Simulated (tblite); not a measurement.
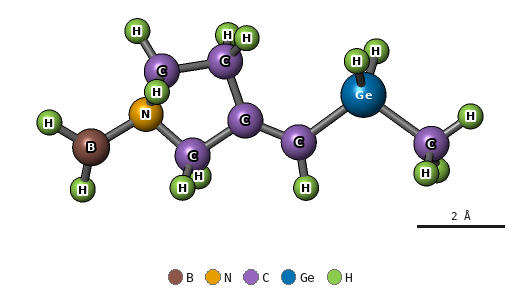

*The input geometry (ball-and-stick view, seen at a tilt). Sticks mark near contacts.*

# Geometry relaxation of C6H14BGeN

The run: geometry relaxation of C6H14BGeN. Method and program: GFN2-xTB geometry optimisation, gas phase (tblite 0.8.0).

It belongs to a series of runs on one base structure; here: GeH2 inserted into a C-C bond.

### Input
```
{"job": {"kind": "relax", "xc": "GFN2-xTB", "basis": "xTB"}, "charge": 0, "multiplicity": 1}
B      3.772800     0.444000    -0.168900
N      2.458400    -0.289300    -0.460100
C      2.030800    -1.098700     0.678300
C      0.559000    -1.297200     0.309300
C      0.174300     0.045000    -0.123600
C     -1.027500     0.620200    -0.197900
Ge    -2.590100    -0.315000     0.337000
C     -4.089500     0.917700     0.266200
C      1.442700     0.725900    -0.534300
H      4.699900    -0.130900     0.257200
H      4.029800     1.295800    -0.973300
H      2.169200    -0.490900     1.574900
H      2.538600    -2.070200     0.715400
H      0.022000    -1.675700     1.184000
H      0.457900    -2.032800    -0.528800
H     -1.130700     1.641000    -0.544000
H     -2.491000    -0.892800     1.786700
H     -2.945500    -1.463900    -0.669000
H     -3.934600     1.713800     1.013800
H     -4.174300     1.389300    -0.738500
H     -5.033500     0.364300     0.483700
H      1.339000     1.060600    -1.578400
H      1.717700     1.566900     0.149100
```

The first line tells a small driver script what to run in tblite; the rest is the geometry in Å.

Hardware: 1 CPU thread, shared host.

Run as:
```bash
OMP_NUM_THREADS=1 python <driver script> task.json out
```

### Output
```
step      E/eV     max force
  0    -707.91634    4.746
  1    -708.45606    2.479
  2    -708.75404    3.175
  3    -708.96116    0.909
  4    -709.06702    0.787
  5    -709.13173    0.786
  6    -709.19177    0.763
  7    -709.24827    0.727
  8    -709.30222    0.731
  9    -709.35593    0.894
 10    -709.40684    0.784
 11    -709.44617    0.511
 12    -709.46685    0.273
 13    -709.47742    0.238
 14    -709.48401    0.163
 15    -709.48892    0.139
 16    -709.49363    0.158
 17    -709.49823    0.191
 18    -709.50198    0.161
 19    -709.50458    0.107
 20    -709.50662    0.109
 21    -709.50868    0.116
 22    -709.51066    0.128
 23    -709.51204    0.089
 24    -709.51286    0.081
 25    -709.51342    0.062
 26    -709.51386    0.050
 27    -709.51421    0.035
 28    -709.51451    0.043
 29    -709.51484    0.053
 30    -709.51522    0.050
 31    -709.51559    0.038
 32    -709.51587    0.032
 33    -709.51609    0.027
 34    -709.51632    0.031
 35    -709.51660    0.034
 36    -709.51691    0.039
 37    -709.51723    0.037
 38    -709.51755    0.035
 39    -709.51794    0.039
 40    -709.51842    0.045
 41    -709.51895    0.054
 42    -709.51948    0.055
 43    -709.51997    0.062
 44    -709.52049    0.059
 45    -709.52107    0.055
 46    -709.52167    0.057
 47    -709.52225    0.065
 48    -709.52284    0.065
 49    -709.52354    0.052
 50    -709.52435    0.067
 51    -709.52516    0.064
 52    -709.52586    0.055
 53    -709.52643    0.056
 54    -709.52697    0.050
 55    -709.52755    0.060
 56    -709.52815    0.068
 57    -709.52870    0.049
 58    -709.52911    0.036
 59    -709.52939    0.045
 60    -709.52960    0.041
 61    -709.52979    0.032
 62    -709.52999    0.031
 63    -709.53014    0.026
 64    -709.53027    0.029
 65    -709.53039    0.026
 66    -709.53050    0.026
 67    -709.53061    0.021
 68    -709.53070    0.023
 69    -709.53080    0.028
 70    -709.53093    0.031
 71    -709.53110    0.036
 72    -709.53131    0.032
 73    -709.53153    0.034
 74    -709.53179    0.035
 75    -709.53216    0.051
 76    -709.53272    0.065
 77    -709.53342    0.055
 78    -709.53404    0.055
 79    -709.53455    0.054
 80    -709.53505    0.061
 81    -709.53572    0.070
 82    -709.53647    0.083
 83    -709.53713    0.053
 84    -709.53750    0.041
 85    -709.53787    0.048
 86    -709.53825    0.042
 87    -709.53863    0.048
 88    -709.53891    0.051
 89    -709.53920    0.040
 90    -709.53952    0.034
 91    -709.53981    0.039
 92    -709.54004    0.036
 93    -709.54021    0.051
 94    -709.54042    0.038
 95    -709.54067    0.030
 96    -709.54090    0.033
 97    -709.54108    0.044
 98    -709.54134    0.047
 99    -709.54161    0.043
100    -709.54190    0.040
101    -709.54216    0.035
102    -709.54245    0.041
103    -709.54284    0.043
104    -709.54340    0.054
105    -709.54407    0.060
106    -709.54458    0.042
107    -709.54481    0.051
108    -709.54497    0.034
109    -709.54507    0.025
110    -709.54518    0.021
111    -709.54533    0.023
112    -709.54545    0.023
113    -709.54562    0.027
114    -709.54581    0.033
115    -709.54599    0.028
116    -709.54612    0.020
117    -709.54620    0.024
118    -709.54627    0.022
119    -709.54635    0.024
120    -709.54643    0.023
121    -709.54650    0.022
122    -709.54654    0.018
123    -709.54660    0.020
124    -709.54668    0.028
125    -709.54677    0.026
126    -709.54685    0.021
127    -709.54691    0.018
128    -709.54696    0.024
129    -709.54703    0.032
130    -709.54712    0.027
131    -709.54718    0.013
132    -709.54722    0.011
133    -709.54726    0.016
134    -709.54729    0.017
135    -709.54732    0.011
136    -709.54735    0.013
137    -709.54737    0.012
138    -709.54739    0.015
139    -709.54743    0.014
140    -709.54747    0.014
141    -709.54752    0.018
142    -709.54759    0.022
143    -709.54766    0.023
144    -709.54774    0.018
145    -709.54782    0.019
146    -709.54787    0.014
147    -709.54791    0.019
148    -709.54795    0.017
149    -709.54799    0.010
```

### Trajectory as extended XYZ (Å, eV, eV/Å), 5 of the 150 frames kept, from step=0 to step=149
```
23
Properties=species:S:1:pos:R:3:forces:R:3 step=0 energy=-707.91634
B     3.7728    0.4440   -0.1689   -0.7190  -1.8910  -2.9740
N     2.4584   -0.2893   -0.4601    3.8130   1.9310   2.0630
C     2.0308   -1.0987    0.6783   -0.2410  -0.7700  -1.0790
C     0.5590   -1.2972    0.3093   -0.1050  -1.3250   0.7630
C     0.1743    0.0450   -0.1236   -0.6620   1.3780  -0.4320
C    -1.0275    0.6202   -0.1979    0.8050  -0.3630   0.1660
Ge   -2.5901   -0.3150    0.3370   -0.8580  -1.0130   0.1390
C    -4.0895    0.9177    0.2662   -0.7560   0.2860  -0.1020
C     1.4427    0.7259   -0.5343   -0.4930   0.7420  -0.6950
H     4.6999   -0.1309    0.2572   -0.3600   0.0370   0.5410
H     4.0298    1.2958   -0.9733   -0.3450  -0.0240   0.7670
H     2.1692   -0.4909    1.5749   -0.2830  -0.5210   0.4180
H     2.5386   -2.0702    0.7154    0.2170   0.4100   0.1760
H     0.0220   -1.6757    1.1840   -0.3510   0.0190  -0.2150
H     0.4579   -2.0328   -0.5288    0.1190   0.5140   0.5960
H    -1.1307    1.6410   -0.5440    0.1550  -0.0820  -0.0170
H    -2.4910   -0.8928    1.7867    0.0090   0.0980  -0.6940
H    -2.9455   -1.4639   -0.6690    0.3060   0.3220   0.5980
H    -3.9346    1.7138    1.0138   -0.3260  -0.2960  -0.3530
H    -4.1743    1.3893   -0.7385   -0.0210  -0.3190   0.7300
H    -5.0335    0.3643    0.4837    0.6080   0.6830  -0.1380
H     1.3390    1.0606   -1.5784    0.2030   0.3180   0.3020
H     1.7177    1.5669    0.1491   -0.7170  -0.1340  -0.5580
23
Properties=species:S:1:pos:R:3:forces:R:3 step=37 energy=-709.51723
B     3.8873    0.2847   -0.3526    0.0010  -0.0050  -0.0090
N     2.5644    0.0304   -0.0741    0.0160  -0.0010   0.0080
C     2.0638   -1.0575    0.7510   -0.0210   0.0020   0.0050
C     0.6143   -1.2686    0.3154   -0.0220   0.0150  -0.0180
C     0.1941    0.0968   -0.1359   -0.0030   0.0210  -0.0030
C    -1.0418    0.5732   -0.1908   -0.0100   0.0010  -0.0040
Ge   -2.6728   -0.3559    0.3257    0.0040   0.0130   0.0060
C    -4.1685    0.9194    0.2721   -0.0190   0.0150  -0.0020
C     1.4441    0.8528   -0.5036    0.0060  -0.0030  -0.0050
H     4.7067   -0.4425    0.0619    0.0010  -0.0160   0.0010
H     4.1622    1.2247   -0.9959   -0.0070  -0.0010  -0.0230
H     2.0899   -0.7648    1.8094    0.0230  -0.0090   0.0140
H     2.6840   -1.9450    0.6212   -0.0070   0.0110   0.0300
H    -0.0222   -1.6541    1.1120    0.0000   0.0020  -0.0130
H     0.5591   -1.9566   -0.5325    0.0070  -0.0140   0.0030
H    -1.1761    1.5856   -0.5562    0.0130  -0.0040   0.0210
H    -2.5366   -0.9499    1.7030    0.0070   0.0070   0.0260
H    -2.9403   -1.5352   -0.5701    0.0020  -0.0100  -0.0360
H    -4.0103    1.7175    0.9936    0.0130   0.0040   0.0050
H    -4.2494    1.3714   -0.7135    0.0060  -0.0060  -0.0140
H    -5.1183    0.4449    0.5015    0.0060  -0.0320   0.0070
H     1.4935    1.0194   -1.5855    0.0020   0.0280   0.0030
H     1.4681    1.8362   -0.0174   -0.0170  -0.0180   0.0010
23
Properties=species:S:1:pos:R:3:forces:R:3 step=74 energy=-709.53179
B     3.8720    0.1450   -0.4853   -0.0020  -0.0010  -0.0030
N     2.5709    0.0260   -0.0585   -0.0230  -0.0070   0.0030
C     2.0360   -0.9979    0.8213    0.0090  -0.0150  -0.0010
C     0.6122   -1.2232    0.3115    0.0140   0.0160   0.0100
C     0.2081    0.1565   -0.1132   -0.0020   0.0000  -0.0130
C    -1.0266    0.6364   -0.1682   -0.0070  -0.0220  -0.0230
Ge   -2.6419   -0.3470    0.2997   -0.0240  -0.0110  -0.0050
C    -4.1995    0.8538    0.2460    0.0050   0.0130  -0.0080
C     1.4771    0.9173   -0.4108   -0.0050   0.0060   0.0100
H     4.6643   -0.6383   -0.1238    0.0040  -0.0120  -0.0020
H     4.1526    1.0275   -1.2034    0.0100   0.0060  -0.0050
H     2.0075   -0.6304    1.8573   -0.0130   0.0100  -0.0170
H     2.6590   -1.8901    0.7902    0.0020  -0.0270  -0.0100
H    -0.0654   -1.6436    1.0547    0.0330   0.0070   0.0100
H     0.6247   -1.8832   -0.5613   -0.0160   0.0150   0.0250
H    -1.1643    1.6594   -0.4991    0.0190   0.0020   0.0200
H    -2.5060   -0.9495    1.6760   -0.0010   0.0010  -0.0070
H    -2.8405   -1.5228   -0.6239    0.0000   0.0140   0.0150
H    -4.0504    1.6935    0.9207    0.0040   0.0040   0.0100
H    -4.3437    1.2514   -0.7553    0.0000  -0.0010  -0.0180
H    -5.1132    0.3446    0.5406    0.0220  -0.0200  -0.0040
H     1.5433    1.2045   -1.4642   -0.0100   0.0060   0.0150
H     1.5191    1.8371    0.1879   -0.0180   0.0150  -0.0010
23
Properties=species:S:1:pos:R:3:forces:R:3 step=112 energy=-709.54545
B     3.7936    0.0653   -0.7176   -0.0130   0.0030  -0.0040
N     2.5733    0.0194   -0.0870    0.0010   0.0150  -0.0020
C     2.1069   -1.0080    0.8247    0.0030   0.0010  -0.0100
C     0.6180   -1.1592    0.5026   -0.0020   0.0010   0.0070
C     0.2251    0.2103    0.0316    0.0130   0.0100   0.0020
C    -1.0108    0.6626   -0.1300    0.0000   0.0050   0.0040
Ge   -2.6360   -0.3409    0.2467    0.0050  -0.0140   0.0140
C    -4.2216    0.8136    0.1036    0.0040  -0.0010  -0.0060
C     1.4973    0.9848   -0.2125    0.0110   0.0190  -0.0010
H     4.5659   -0.7920   -0.5169    0.0120  -0.0130  -0.0050
H     4.0320    0.9560   -1.4411   -0.0120   0.0090   0.0050
H     2.2335   -0.6710    1.8638   -0.0160  -0.0030  -0.0150
H     2.6752   -1.9263    0.6862    0.0000  -0.0110   0.0100
H     0.0256   -1.4837    1.3577   -0.0200  -0.0060   0.0090
H     0.4660   -1.8766   -0.3081    0.0060  -0.0040   0.0060
H    -1.1384    1.6743   -0.4966    0.0020   0.0080   0.0150
H    -2.5730   -0.9482    1.6260    0.0140   0.0060  -0.0020
H    -2.7556   -1.5174   -0.6856   -0.0030  -0.0140  -0.0080
H    -4.1335    1.6685    0.7698    0.0010  -0.0040   0.0030
H    -4.3413    1.1874   -0.9101    0.0070   0.0010  -0.0090
H    -5.1228    0.2681    0.3706   -0.0040   0.0090  -0.0050
H     1.5193    1.4684   -1.1904   -0.0090  -0.0110  -0.0090
H     1.5966    1.7716    0.5514    0.0000  -0.0050   0.0000
23
Properties=species:S:1:pos:R:3:forces:R:3 step=149 energy=-709.54799
B     3.7576    0.0518   -0.7794   -0.0030   0.0090   0.0000
N     2.5652    0.0192   -0.0970   -0.0040   0.0040  -0.0030
C     2.1148   -1.0118    0.8184   -0.0040  -0.0060  -0.0010
C     0.6170   -1.1497    0.5334   -0.0020  -0.0070   0.0000
C     0.2256    0.2267    0.0814   -0.0030  -0.0040  -0.0010
C    -1.0122    0.6787   -0.0623    0.0050   0.0000   0.0020
Ge   -2.6281   -0.3512    0.2775    0.0020   0.0060   0.0080
C    -4.2034    0.8013    0.0452   -0.0050   0.0030  -0.0010
C     1.4970    0.9983   -0.1740   -0.0020   0.0000   0.0000
H     4.5250   -0.8199   -0.6238    0.0000  -0.0040  -0.0010
H     3.9777    0.9492   -1.5004   -0.0050   0.0030   0.0020
H     2.2671   -0.6813    1.8556   -0.0020  -0.0010   0.0030
H     2.6726   -1.9336    0.6621    0.0040  -0.0060   0.0010
H     0.0412   -1.4722    1.4015    0.0030  -0.0010  -0.0010
H     0.4376   -1.8632   -0.2753    0.0070   0.0030   0.0000
H    -1.1481    1.6975   -0.4054    0.0050  -0.0010  -0.0040
H    -2.6071   -0.9384    1.6663    0.0050   0.0070   0.0000
H    -2.6949   -1.5408   -0.6442   -0.0010  -0.0040   0.0010
H    -4.1536    1.6484    0.7252   -0.0050   0.0050   0.0020
H    -4.2466    1.1870   -0.9704   -0.0030   0.0020  -0.0060
H    -5.1269    0.2642    0.2423   -0.0010  -0.0080  -0.0010
H     1.4960    1.5003   -1.1428    0.0060   0.0020   0.0050
H     1.6220    1.7665    0.6048    0.0040  -0.0010  -0.0040
```

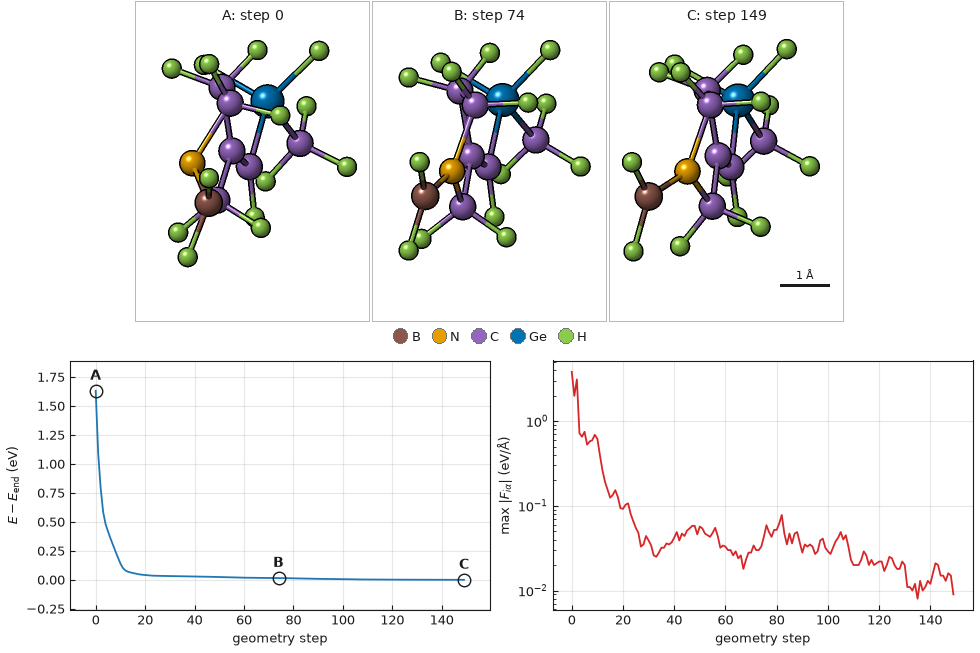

*Frames of the relaxation (ball-and-stick view, seen at an oblique angle) above the curves, on which the letters mark them (steps are counted from 0).*

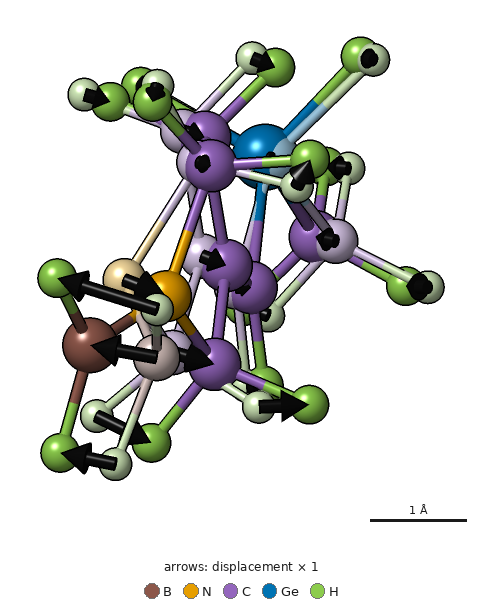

*Start (faint) and end (solid) with the displacements as black arrows, at true length (ball-and-stick view, seen at an oblique angle). The two geometries are laid on each other by the best rigid fit.*

The energy falls by 1.632 eV in 149 geometry steps. The largest force component goes from 3.8 to 0.009 eV/Å. The largest move after the best rigid fit is that of H10, 1.14 Å. By element the largest moves are H 1.14 Å, B 0.72 Å, N 0.49 Å, C 0.47 Å, Ge 0.09 Å. Among the contacts that change: B1–N2 1.533 → 1.374 Å, Ge7–H18 1.568 → 1.506 Å, Ge7–H17 1.564 → 1.508 Å, C6–Ge7 1.898 → 1.946 Å. Among the angles that change: B1–N2–C9 106.1° → 126.6°, B1–N2–C3 111.6° → 126.8°, H10–B1–H11 115.0° → 121.9°. (Atoms are counted from 1 in the order of the input.)

### Key numbers

| quantity | value |
| --- | --- |
| outcome | converged |
| total energy | −709.5480 eV |
| wall time | 1.4 s |
| peak memory | 0.17 GiB |

Hardware: one thread of Arm Neoverse V1. The machine was shared with other jobs.
